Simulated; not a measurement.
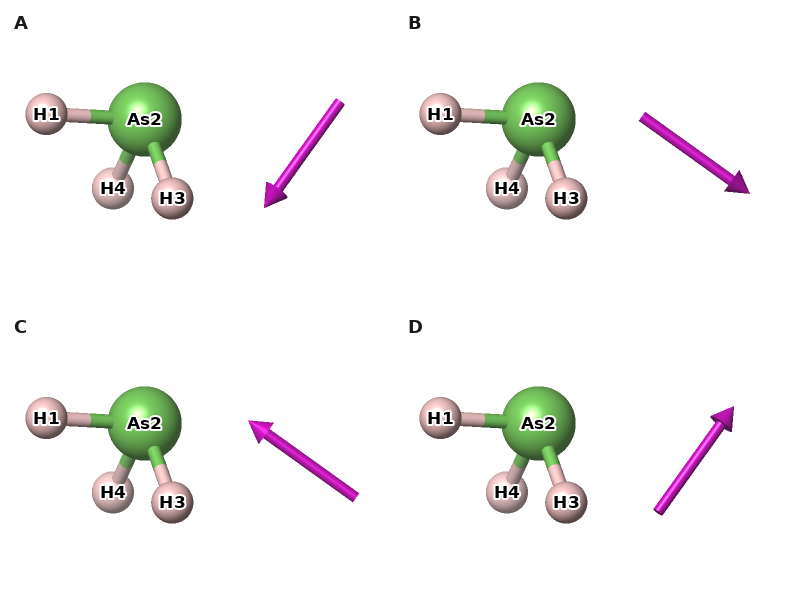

The same molecule four times, each with an arrow. Computed geometry: PBE0-D4/def2-TZVP optimisation. Level of theory: RKS PBE0-D4/def2-TZVP.

Question: Which arrow points along the dipole moment, from the negative to the positive end?

Answer: A. The dipole moment is 0.34 D; it points from the side of As2 to the side of H1, H3, H4 (the outermost atoms at the two ends).

The PBE0-D4/def2-TZVP relaxation behind this (4 atoms in its input) took 1.3 s on 8 threads of Arm Neoverse V1. The host was shared, and the program was a development build.
